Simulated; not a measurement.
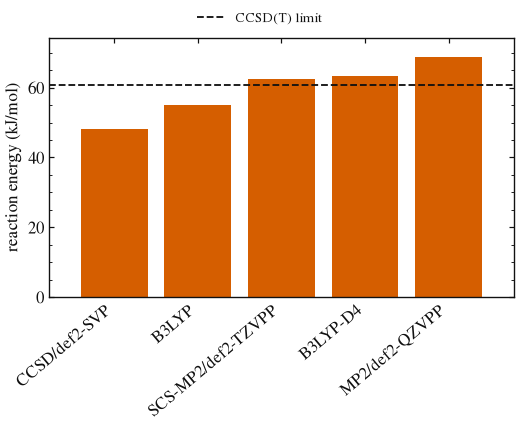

Electronic reaction energy of CH₄Cl₂Ge ([CH3][GeH]([Cl])[Cl]) + H₂ ([H][H]) → CH₅ClGe ([CH3][GeH2][Cl]) + HCl (Cl) (SMILES in brackets) at several levels (functionals in def2-TZVPP unless a basis is named), isolated molecules at PBE0-D4 triple-zeta geometries, minima by their frequencies, no zero-point or thermal terms. The line is frozen-core CCSD(T) at the basis limit (MP2 extrapolated from triple and quadruple zeta, plus CCSD(T) less MP2 in a smaller set). No dispersion term is added to B3LYP. The distance of CCSD/def2-SVP, SCS-MP2/def2-TZVPP and MP2/def2-QZVPP to the limit includes basis error.

What do zero-point energy and temperature add?

Answer. Zero-point change 7.8 kJ/mol; at 298.15 K and 1 bar the CCSD(T) limit plus thermal terms gives an enthalpy of reaction of 65.3 and a free energy of 58.3 kJ/mol (harmonic PBE0-D4 modes, ideal gas).

What range do the values span, the line included?

Answer. From 48.2 kJ/mol (CCSD/def2-SVP) to 68.8 kJ/mol (MP2/def2-QZVPP).

Caveats: no scalar relativity up to krypton; outer-core shells are correlated without core-valence functions, which makes the correlated values less sure.
